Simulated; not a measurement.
## VAgGe in the AlB2 type: lattice stability ahead of a resistivity run

The plan: relax VAgGe in the AlB2 type, check its phonons, and, if the lattice is stable, compute its Eliashberg function and ρ(T).

Calculated with an electronic-structure code; DFT LDA, scalar-relativistic, plane waves, PAW; PAW set soft_1.

The structure was built from a prototype and need not be the compound's stable phase.

### Step 1. Set-up

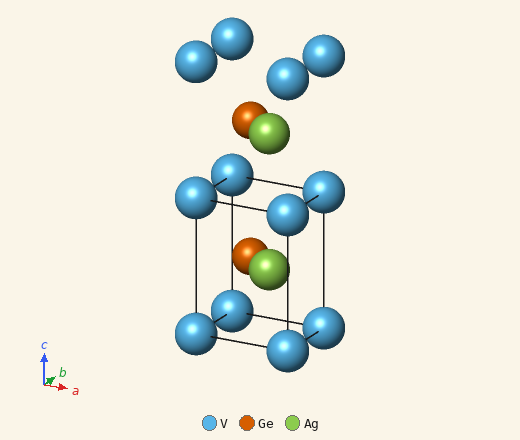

The starting structure, seen slightly off an axis (vanadium blue, germanium orange, silver green). 1×1×2 cells are drawn. Some periodic images of atoms are drawn too.

### Step 2. Relaxing cell and atoms

The structure is brought to rest under this functional.

File input.yaml:

```yaml
crystal:
  lattice:
    - [3.88878, 0.0, 0.0]
    - [-1.94439, 3.36779, 0.0]
    - [0.0, 0.0, 4.08322]
  atoms:
    - { symbol: V, position: [0.0, 0.0, 0.0] }
    - { symbol: Ge, position: [0.33333333, 0.66666667, 0.5] }
    - { symbol: Ag, position: [0.66666667, 0.33333333, 0.5] }
kpoints:
  mp_grid: { grid: [9, 9, 8] }
hamiltonian:
  xc: lda
  pseudopotentials: { kind: paw, paw: { folder: soft_1 }, xc_functional: pbe }
scf:
  occupations: { method: gaussian, width: 0.1 }
output:
  forces: true
  stress: true
  eigenvalues: true
relax:
  adjacent_minimum: "off"
  f_tol: 0.005
  max_steps: 80
  cell: { stress_tol: 0.05 }
```

The run is started by

```console
$ dft run input.yaml --threads 4 --pin off --max-ram 12288MiB --backend cpu --events-out ev --progress --plain --runs-dir out
```

Numbers of over 12 decimals in the logs are rounded to 6 here.

The program printed:

```text
Engine: dft, aarch64-unknown-linux-gnu
Pseudopotentials: kind: paw
Pseudopotential: V, paw, valence charge 13, recommended cutoff 420 eV (normal), soft_1/V.paw
Pseudopotential: Ge, paw, valence charge 14, recommended cutoff 420 eV (normal), soft_1/Ge.paw
Pseudopotential: Ag, paw, valence charge 19, recommended cutoff 420 eV (normal), soft_1/Ag.paw
Functional definition: SPW92
  exchange = slater_x
  correlation = pw_c
Crystal: 3 atoms, lattice volume = 53.476 Å³
Basis set: ecut = 420 eV, 1057 PW (Γ)
Bands: 28, of which v1, the nominal top of the filled ones, is band 23 counted from 1 (22 counted from 0)
Symmetry: 12 space group operations
Space group: P-6m2 (ITA 187), of the structure as read, at distance tolerance 3.8e-5 Å
k-points: 60 of 648 (time reversal used)
Non-local potential: V, projectors of the file, l = 0: 3, l = 1: 2, l = 2: 3, l = 3: 1
Non-local potential: Ge, projectors of the file, l = 0: 2, l = 1: 2, l = 2: 3, l = 3: 1
Non-local potential: Ag, projectors of the file, l = 0: 3, l = 1: 2, l = 2: 2, l = 3: 1
PAW form: soft (Blöchl's): semilocal exchange-correlation on the pseudo side does not see the compensation charge
PAW frozen core: V, regenerated for the run's functional, and the local potential with it (the file was generated under x = pbe(κ = 0.804, μ = 0.219515), c = pbe(β = 0.066725))
PAW frozen core: Ge, regenerated for the run's functional, and the local potential with it (the file was generated under x = pbe(κ = 0.804, μ = 0.219515), c = pbe(β = 0.066725))
PAW frozen core: Ag, regenerated for the run's functional, and the local potential with it (the file was generated under x = pbe(κ = 0.804, μ = 0.219515), c = pbe(β = 0.066725))
PAW one-centre angular grid: V, 590 points (default); XC on 64 Gauss nodes
PAW one-centre angular grid: Ge, 590 points (default); XC on 64 Gauss nodes
PAW one-centre angular grid: Ag, 590 points (default); XC on 64 Gauss nodes
Initial density: superposition of atomic densities (chi_scale 0.1, normalization cell, long waves kept (reshape's long-wave potential 0.00 eV rms))
Initial wavefunctions: pseudopotential atomic-orbital guess
Functional: x = slater, c = lda
SCF iter   1: F=—  HF=-14534.791246 eV  |F-HF|=—  |Δ(HF+E_count)|=         —  Δρ=1.94e-1  dr2=3.16e1  ethr=3.10e-3  ⟨swp⟩=4.2  Hψ=5658  notcnv=0
preconditioner: auto → Kerker (q_TF=auto, 2.661 Å⁻¹)  [metal: Δε(μ)=0.037 eV  Ē_g=11.656 eV  σ=0.100 eV  W_gap=0.20  n_scr=20 (ndim 8)  ℏωp=27.8 eV  f_vac=0.000  D(μ)=1.67/eV (n_scr^D=8)]
SCF iter   2: F=—  HF=-14532.680697 eV  |F-HF|=—  |Δ(HF+E_count)|=    2.11e0  Δρ=9.61e-2  dr2=8.78e0  ethr=3.10e-3  ⟨swp⟩=2.1  Hψ=3686  notcnv=0
SCF iter   3: F=—  HF=-14531.791422 eV  |F-HF|=—  |Δ(HF+E_count)|=   8.89e-1  Δρ=2.95e-2  dr2=1.00e0  ethr=3.10e-3  ⟨swp⟩=2.0  Hψ=2729  notcnv=0
SCF iter   4: F=—  HF=-14531.652437 eV  |F-HF|=—  |Δ(HF+E_count)|=   1.39e-1  Δρ=6.99e-3  dr2=6.28e-2  ethr=2.18e-3  ⟨swp⟩=2.0  Hψ=2414  notcnv=0
SCF iter   5: F=—  HF=-14531.637922 eV  |F-HF|=—  |Δ(HF+E_count)|=   1.45e-2  Δρ=3.01e-3  dr2=4.66e-3  ethr=1.36e-4  ⟨swp⟩=2.0  Hψ=2713  notcnv=0
SCF iter   6: F=—  HF=-14531.635055 eV  |F-HF|=—  |Δ(HF+E_count)|=   2.87e-3  Δρ=1.60e-3  dr2=2.12e-3  ethr=1.01e-5  ⟨swp⟩=2.0  Hψ=2714  notcnv=0
SCF iter   7: F=—  HF=-14531.634822 eV  |F-HF|=—  |Δ(HF+E_count)|=   2.33e-4  Δρ=3.16e-4  dr2=6.94e-5  ethr=4.61e-6  ⟨swp⟩=1.8  Hψ=2003  notcnv=0
SCF iter   8: F=—  HF=-14531.634809 eV  |F-HF|=—  |Δ(HF+E_count)|=   1.26e-5  Δρ=1.68e-4  dr2=2.04e-5  ethr=1.51e-7  ⟨swp⟩=1.9  Hψ=2118  notcnv=0
SCF iter   9: F=—  HF=-14531.634805 eV  |F-HF|=—  |Δ(HF+E_count)|=   3.72e-6  Δρ=5.53e-5  dr2=1.57e-6  ethr=4.44e-8  ⟨swp⟩=2.0  Hψ=1867  notcnv=0
SCF iter  10: F=—  HF=-14531.634805 eV  |F-HF|=—  |Δ(HF+E_count)|=   2.72e-7  Δρ=2.48e-5  dr2=3.72e-7  ethr=3.40e-9  ⟨swp⟩=2.1  Hψ=2554  notcnv=0
SCF iter  11: F=-14531.634805 eV  HF=-14531.634805 eV  |F-HF|=2.97e-9  |Δ(HF+E_count)|=   7.19e-8  Δρ=4.72e-6  dr2=1.01e-8  ethr=2.17e-10  ⟨swp⟩=4.3  Hψ=5661  notcnv=0
SCF 1 converged in 11 iterations: F = -14531.634805 eV  dr2 = 1.01e-8
  greatest PAW one-centre occupation: 1.001 electrons in one spin orbital (limit 2), on the Ag atom at site 2 (counted from 0), in its partial waves of l = 0
relax step   1: F+E_penalty+E_count = -14531.63480504 eV  Δ(F+E_penalty+E_count) = +0.000e0 eV  max|allowed force component| = 1.850e-16 eV/Å  Δτ_max = 0.0000 Å  P = -1.169 GPa  Ω = 53.476 Å³  (11 SCF iters, dr2 threshold 1.00e-7 eV, accepted)
Crystal: 3 atoms, lattice volume = 52.307 Å³
Initial density: handed on by an earlier stage of this run
Initial wavefunctions: those handed on with the density
iter 1 solved again at ethr=4.94e-5 eV; its pass at ethr=3.10e-3 eV (dr2=2.27e-2 eV) is discarded
SCF iter   1: F=—  HF=-14532.130131 eV  |F-HF|=—  |Δ(HF+E_count)|=         —  Δρ=5.88e-3  dr2=2.30e-2  ethr=4.94e-5  ⟨swp⟩=1.0  Hψ=8036  notcnv=0
preconditioner: auto → Kerker (q_TF=auto, 2.670 Å⁻¹)  [metal: Δε(μ)=0.042 eV  Ē_g=13.102 eV  σ=0.100 eV  W_gap=0.23  n_scr=20 (ndim 8)  ℏωp=28.1 eV  f_vac=0.000  D(μ)=1.62/eV (n_scr^D=8)]
SCF iter   2: F=—  HF=-14532.126990 eV  |F-HF|=—  |Δ(HF+E_count)|=   3.14e-3  Δρ=2.65e-3  dr2=6.43e-3  ethr=4.94e-5  ⟨swp⟩=1.0  Hψ=1680  notcnv=0
SCF iter   3: F=—  HF=-14532.125928 eV  |F-HF|=—  |Δ(HF+E_count)|=   1.06e-3  Δρ=7.87e-4  dr2=6.75e-4  ethr=1.40e-5  ⟨swp⟩=1.1  Hψ=1689  notcnv=0
SCF iter   4: F=—  HF=-14532.125788 eV  |F-HF|=—  |Δ(HF+E_count)|=   1.40e-4  Δρ=1.91e-4  dr2=1.84e-5  ethr=1.47e-6  ⟨swp⟩=2.0  Hψ=2516  notcnv=0
SCF iter   5: F=—  HF=-14532.125774 eV  |F-HF|=—  |Δ(HF+E_count)|=   1.43e-5  Δρ=1.12e-4  dr2=5.38e-6  ethr=4.00e-8  ⟨swp⟩=2.0  Hψ=2295  notcnv=0
SCF iter   6: F=—  HF=-14532.125772 eV  |F-HF|=—  |Δ(HF+E_count)|=   1.65e-6  Δρ=2.87e-5  dr2=5.40e-7  ethr=1.17e-8  ⟨swp⟩=2.0  Hψ=2514  notcnv=0
SCF iter   7: F=-14532.125772 eV  HF=-14532.125772 eV  |F-HF|=4.43e-8  |Δ(HF+E_count)|=   3.74e-8  Δρ=1.13e-5  dr2=7.86e-8  ethr=6.52e-10  ⟨swp⟩=4.9  Hψ=6471  notcnv=0
SCF 2 converged in 7 iterations: F = -14532.125772 eV  dr2 = 7.86e-8
relax step   2: F+E_penalty+E_count = -14532.12577210 eV  Δ(F+E_penalty+E_count) = -4.910e-1 eV  max|allowed force component| = 3.084e-16 eV/Å  Δτ_max = 0.0000 Å  P = -3.138 GPa  Ω = 52.307 Å³  energy of the carried Pulay correction = +4.207e-4 eV  (7 SCF iters, dr2 threshold 3.00e-7 eV, accepted)
Crystal: 3 atoms, lattice volume = 50.502 Å³
Basis set: ecut = 420 eV, 997 PW (Γ)
iter 1 solved again at ethr=1.28e-4 eV; its pass at ethr=3.10e-3 eV (dr2=5.89e-2 eV) is discarded
[...]
relax step   5: F+E_penalty+E_count = -14533.15730132 eV  Δ(F+E_penalty+E_count) = -2.904e-1 eV  max|allowed force component| = 1.110e-16 eV/Å  Δτ_max = 0.0000 Å  P = -0.714 GPa  Ω = 46.827 Å³  energy of the carried Pulay correction = +2.902e-3 eV  (8 SCF iters, dr2 threshold 3.00e-7 eV, accepted)
relax step   6: F+E_penalty+E_count = -14533.43350965 eV  Δ(F+E_penalty+E_count) = -2.762e-1 eV  max|allowed force component| = 1.357e-16 eV/Å  Δτ_max = 0.0000 Å  P = +0.171 GPa  Ω = 45.295 Å³  energy of the carried Pulay correction = +3.629e-3 eV  (7 SCF iters, dr2 threshold 3.00e-7 eV, accepted)
relax step   7: F+E_penalty+E_count = -14533.70626017 eV  Δ(F+E_penalty+E_count) = -2.728e-1 eV  max|allowed force component| = 1.912e-16 eV/Å  Δτ_max = 0.0000 Å  P = +1.882 GPa  Ω = 43.731 Å³  energy of the carried Pulay correction = +4.404e-3 eV  (6 SCF iters, dr2 threshold 3.00e-7 eV, accepted)
relax step   8: F+E_penalty+E_count = -14533.81953961 eV  Δ(F+E_penalty+E_count) = -1.133e-1 eV  max|allowed force component| = 1.912e-16 eV/Å  Δτ_max = 0.0000 Å  P = +3.544 GPa  Ω = 42.712 Å³  energy of the carried Pulay correction = +4.857e-3 eV  (6 SCF iters, dr2 threshold 3.00e-7 eV, accepted)
relax step   9: F+E_penalty+E_count = -14533.82707226 eV  Δ(F+E_penalty+E_count) = -7.533e-3 eV  max|allowed force component| = 2.776e-17 eV/Å  Δτ_max = 0.0000 Å  P = -1.900 GPa  Ω = 44.090 Å³  energy of the carried Pulay correction = +4.027e-3 eV  (6 SCF iters, dr2 threshold 3.00e-7 eV, accepted)
relax step  10: F+E_penalty+E_count = -14533.83057705 eV  Δ(F+E_penalty+E_count) = -3.505e-3 eV  max|allowed force component| = 9.560e-17 eV/Å  Δτ_max = 0.0000 Å  P = +0.002 GPa  Ω = 43.597 Å³  energy of the carried Pulay correction = +4.331e-3 eV  (6 SCF iters, dr2 threshold 3.00e-7 eV, accepted)
relax step  11: F+E_penalty+E_count = -14533.83057979 eV  Δ(F+E_penalty+E_count) = -2.732e-6 eV  max|allowed force component| = 6.476e-17 eV/Å  Δτ_max = 0.0000 Å  P = +0.000 GPa  Ω = 43.598 Å³  energy of the carried Pulay correction = +4.331e-3 eV  (6 SCF iters, dr2 threshold 8.64e-9 eV, accepted)
relax step  12: F+E_penalty+E_count = -14533.83793959 eV  Δ(F+E_penalty+E_count) = -7.360e-3 eV  max|allowed force component| = 5.243e-17 eV/Å  Δτ_max = 0.0000 Å  P = +0.273 GPa  Ω = 43.598 Å³  stress off target by 4.36e-1 GPa  SCF on the basis re-selected at this cell (its energy is not comparable with the rows above)  (7 SCF iters)
relax step  13: F+E_penalty+E_count = -14533.83805560 eV  Δ(F+E_penalty+E_count) = -1.160e-4 eV  max|allowed force component| = 5.551e-17 eV/Å  Δτ_max = 0.0000 Å  P = +0.017 GPa  Ω = 43.660 Å³  energy of the carried Pulay correction = -3.624e-5 eV  (6 SCF iters, dr2 threshold 3.00e-7 eV, accepted)
iter 1 solved again at ethr=1.21e-8 eV; its pass at ethr=3.10e-3 eV (dr2=5.59e-6 eV) is discarded
SCF iter   1: F=—  HF=-14533.838103 eV  |F-HF|=—  |Δ(HF+E_count)|=         —  Δρ=3.29e-6  dr2=8.77e-10  ethr=1.21e-8  ⟨swp⟩=3.0  Hψ=10105  notcnv=0
preconditioner: auto → none  [metal: Δε(μ)=0.008 eV  Ē_g=13.788 eV  σ=0.100 eV  W_gap=0.05  n_scr=8 (ndim 8)  ℏωp=30.8 eV  f_vac=0.000  D(μ)=3.50/eV (n_scr^D=44)]
SCF iter   2: F=—  HF=-14533.838100 eV  |F-HF|=—  |Δ(HF+E_count)|=   2.45e-6  Δρ=1.56e-6  dr2=2.02e-10  ethr=1.91e-12  ⟨swp⟩=2.1  Hψ=3074  notcnv=0
iter 3 did not close the SCF: its close was put off for the readings that it lacked (scf_convergence_deferred on its scf_iter line)
SCF iter   3: F=-14533.838100 eV  HF=-14533.838100 eV  |F-HF|=9.09e-12  |Δ(HF+E_count)|=  2.29e-10  Δρ=4.53e-7  dr2=1.91e-11  ethr=1.00e-12  ⟨swp⟩=1.0  Hψ=1680  notcnv=0
iter 4 did not close the SCF: its close was put off for the readings that it lacked (scf_convergence_deferred on its scf_iter line)
SCF iter   4: F=-14533.838100 eV  HF=-14533.838100 eV  |F-HF|=0.00e0  |Δ(HF+E_count)|=  1.64e-11  Δρ=4.42e-8  dr2=3.33e-13  ethr=1.00e-12  ⟨swp⟩=1.0  Hψ=1680  notcnv=0
iter 5 did not close the SCF: its close was put off for the readings that it lacked (scf_convergence_deferred on its scf_iter line)
SCF iter   5: F=-14533.838100 eV  HF=-14533.838100 eV  |F-HF|=0.00e0  |Δ(HF+E_count)|=    0.00e0  Δρ=1.21e-8  dr2=2.39e-14  ethr=1.00e-12  ⟨swp⟩=1.0  Hψ=1680  notcnv=0
iter 6 did not close the SCF: its close was put off for the readings that it lacked (scf_convergence_deferred on its scf_iter line)
SCF iter   6: F=-14533.838100 eV  HF=-14533.838100 eV  |F-HF|=3.64e-12  |Δ(HF+E_count)|=    0.00e0  Δρ=2.52e-9  dr2=1.81e-15  ethr=1.00e-12  ⟨swp⟩=1.0  Hψ=1680  notcnv=0
SCF iter   7: F=-14533.838100 eV  HF=-14533.838100 eV  |F-HF|=1.82e-12  |Δ(HF+E_count)|=  1.82e-12  Δρ=5.30e-10  dr2=6.27e-17  ethr=1.00e-12  ⟨swp⟩=2.0  Hψ=3992  notcnv=0
SCF 14 converged in 7 iterations: F = -14533.838100 eV  dr2 = 6.27e-17
relax step  14: F+E_penalty+E_count = -14533.83810040 eV  Δ(F+E_penalty+E_count) = -4.480e-5 eV  max|allowed force component| = 4.318e-17 eV/Å  Δτ_max = 0.0000 Å  P = +0.017 GPa  Ω = 43.660 Å³  stress off target by 2.57e-2 GPa  SCF on the basis re-selected at this cell (its energy is not comparable with the rows above)  (7 SCF iters)
basis re-selected at this cell: Δ(F+E_penalty+E_count) = -4.480e-5 eV, ΔP = +0.000 GPa vs the last step (what re-selecting the basis moved, of the pressure what is left beyond the Pulay correction that the steps carried, after the strain that the cell walked since its last selection, with what the two solves' SCF thresholds leave and, on support functions, any second-order correction that the steps lacked; it is no m [...]
SCF converged after 7 iterations
Free energy (F): -14533.838100 eV
Harris-Foulkes:  -14533.838100 eV  (|F-HF|=1.82e-12)
Internal energy: -14533.820588 eV  (E = F + TS)
E sigma→0 (E₀):  -14533.829344 eV
Entropy (-TS):   -0.017512 eV (-5.837 meV/atom)
Fermi energy:    17.392784 eV
--- Per-component energies (eV) ---
  E_band       = -430.925718
  E_kinetic    = 859.620792
  E_local      = -4775.238848  (includes V_loc(G=0)·N_el)
  E_nonlocal   = 347.428322
  E_hartree    = 2281.697734
  E_xc         = -346.112964
  E_vxc        = -415.147839  (∫ρ·V_xc dr)
  E_paw        = -6832.655612  (= ΣΔE_a)
  E_vpaw       = -1010.985101  (= ΣTr[D̂ρ^β])
  E_aug_tail   = 0.001489  (compensation charges beyond the density's cutoff)
  E_ewald      = -6071.540785
  E_core_change = 2.979285  (= ΣΔE_core)
  E_smearing   = -0.017512  (= −TS)
  E_closure    = -0.000000  (closes the sum)
  Σ components = -14533.838100   (vs F -14533.838100, Δ=0.00e0)
--- Forces (eV/Å), atoms counted from 1 ---
  atom   1  V      0.00000000    -0.00000000     0.00000000
  atom   2  Ge     0.00000000    -0.00000000     0.00000000
  atom   3  Ag     0.00000000     0.00000000     0.00000000
  max |Σ_I F_I| component: 4.63e-17 eV/Å
--- Stress (GPa, compression-positive) ---
        0.025688       0.000000       0.000000
        0.000000       0.025688       0.000000
        0.000000       0.000000       0.000881
  P = ⅓ Tr σ = 0.0174 GPa (0.174 kbar)
--- Band table (eV; the first three rows and the last of 60) ---
  k-point 0: bands = [... 19 lower, 14.8034, 14.8034, 15.4079, 17.7396, 18.6157, 18.6157, 20.0933, 20.0933, ... 1 higher]
  k-point 1: bands = [... 19 lower, 15.1990, 15.1990, 15.7810, 17.8792, 18.0335, 18.0335, 20.6718, 20.6718, ... 1 higher]
  k-point 2: bands = [... 19 lower, 16.0641, 16.0641, 16.3118, 17.2701, 17.2701, 18.1543, 19.2189, 20.7648, ... 1 higher]
  k-point 59: bands = [... 19 lower, 13.8940, 15.3029, 15.4452, 16.3068, 18.2152, 18.4829, 18.6738, 18.7321, ... 1 higher]
--- Relaxed structure (12 steps of the walk, 12 accepted, 2 SCFs on fresh bases) ---
  F+E_penalty+E_count = -14533.83810040 eV   max|allowed force component| = 4.318e-17 eV/Å   (the final SCF, on the basis selected at the relaxed cell)
  cell:  # Å, volume = 43.6604 Å³
    - [4.301136, 0, 0.0]
    - [-2.150568, 3.724893, 0.0]
    - [0.0, 0.0, 2.725152]
  atoms:
    - { symbol: V, position: [0, 0, 0.0] }
    - { symbol: Ge, position: [0.333333, 0.666667, 0.500000] }
    - { symbol: Ag, position: [0.666667, 0.333333, 0.500000] }
```

Wall time 43 s (4 threads of Arm Neoverse V1, shared host); peak memory 0.47 GiB.

This run has no spin polarisation, although V can carry a moment.

The steps of the relaxation:

```csv
step,energy less that of the first step (eV),largest force component (eV/Å),pressure (GPa),volume (Å³)
1,0.0000,0.0000,-1.17,53.48
2,-0.4910,0.0000,-3.14,52.31
3,-0.8896,0.0000,-2.90,50.50
4,-1.2321,0.0000,-2.11,48.67
5,-1.5225,0.0000,-0.71,46.83
6,-1.7987,0.0000,0.17,45.30
7,-2.0715,0.0000,1.88,43.73
8,-2.1847,0.0000,3.54,42.71
9,-2.1923,0.0000,-1.90,44.09
10,-2.1958,0.0000,0.00,43.60
11,-2.1958,0.0000,0.00,43.60
12*,-2.2031,0.0000,0.27,43.60
13,-2.2033,0.0000,0.02,43.66
14*,-2.2033,0.0000,0.02,43.66
```

Relaxation steps marked * repeat the geometry before them on a plane-wave basis chosen anew for their cell, so energy and pressure can jump there.

The run keeps the 12 symmetry operations that it works with, so distortions that break them were not tested.

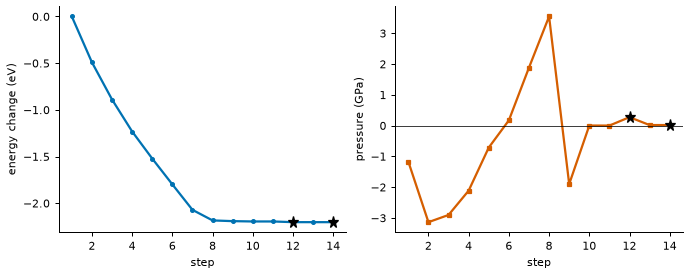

Energy and pressure along the relaxation. Stars mark steps on a basis chosen anew.

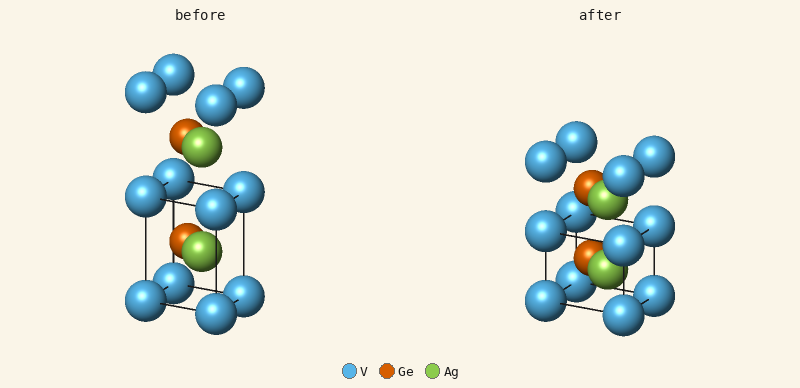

Before and after, at one scale.

```csv
cell as run,before,after,change
a (Å),3.889,4.301,+10.6 %
b (Å),3.889,4.301,+10.6 %
c (Å),4.083,2.725,-33.3 %
volume (Å³/atom),17.83,14.55,-18.4 %
```

The relaxed structure:

```xyz
3
Lattice="4.3011 0.0000 0.0000 -2.1506 3.7249 0.0000 0.0000 0.0000 2.7252" Properties=species:S:1:pos:R:3 pbc="T T T"
V     0.0000    0.0000    0.0000
Ge    0.0000    2.4833    1.3626
Ag    2.1506    1.2416    1.3626
```

Numbers from this step:

* pressure: 0.01742 GPa
* volume per atom: 14.55 Å³/atom
* metallic on mesh: yes
* gap on the k-mesh: 0 eV

The largest force is now zero by symmetry and the largest stress component 0.026 GPa.

### Step 3. Relaxation

The cell moved far, so the relaxation is started again from the new cell to confirm it.

input.yaml, the sections that differ from step 2:

```yaml
crystal:
  lattice:
    - [4.3011363637, 0.0, 0.0]
    - [-2.1505681819, 3.7248933561, 0.0]
    - [0.0, 0.0, 2.7251518501]
  atoms:
    - { symbol: V, position: [0.0, 0.0, 0.0] }
    - { symbol: Ge, position: [0.3333333333, 0.6666666667, 0.5] }
    - { symbol: Ag, position: [0.6666666667, 0.3333333333, 0.5] }
kpoints:
  mp_grid: { grid: [9, 9, 10] }
# hamiltonian, scf, output, relax: as in step 2
```

The program printed:

```text
[the first part of the log is left out]
  E_paw        = -6832.617096  (= ΣΔE_a)
  E_vpaw       = -1010.925242  (= ΣTr[D̂ρ^β])
  E_aug_tail   = 0.001487  (compensation charges beyond the density's cutoff)
  E_ewald      = -6071.966093
  E_core_change = 2.979285  (= ΣΔE_core)
  E_smearing   = -0.014852  (= −TS)
  E_closure    = 0.000000  (closes the sum)
  Σ components = -14533.843607   (vs F -14533.843607, Δ=0.00e0)
[...]
--- Stress (GPa, compression-positive) ---
       -0.022141       0.000000       0.000000
        0.000000      -0.022141      -0.000000
        0.000000      -0.000000       0.015405
  P = ⅓ Tr σ = -0.0096 GPa (-0.096 kbar)
--- Band table (eV; the first three rows and the last of 72) ---
[...]
--- Relaxed structure (2 steps of the walk, 2 accepted, 1 SCFs on fresh bases) ---
[...]
cell:  # Å, volume = 43.6481 Å³
    - [4.298945, 2.885299082167401e-11, 0]
    - [-2.149473, 3.722996, 0]
    - [0, 0, 2.727162]
  atoms:
    - { symbol: V, position: [0, 0, 0] }
    - { symbol: Ge, position: [0.333333, 0.666667, 0.5] }
    - { symbol: Ag, position: [0.666667, 0.333333, 0.5] }
```

Run time: 8.9 s. Hardware: 4 threads; peak memory 0.46 GiB; 34 s of CPU time.

Little changed from the start: no atom moved by 0.005 Å and no cell edge by 0.1 %.

This step gave:

```yaml
pressure: -0.009626 GPa
```

The largest force is now zero by symmetry and the largest stress component 0.022 GPa.

[end of part 1 of 3]

[Logs are printed without paths, hosts, clocks, repeated set-up lines and the standing remarks that a program may print on its own settings, such as how far it seeks lower states.]

[Hosts, paths, dates, database ids (printed as entryN), source tags and the programs' standing remarks are cut or masked in the printed files.]
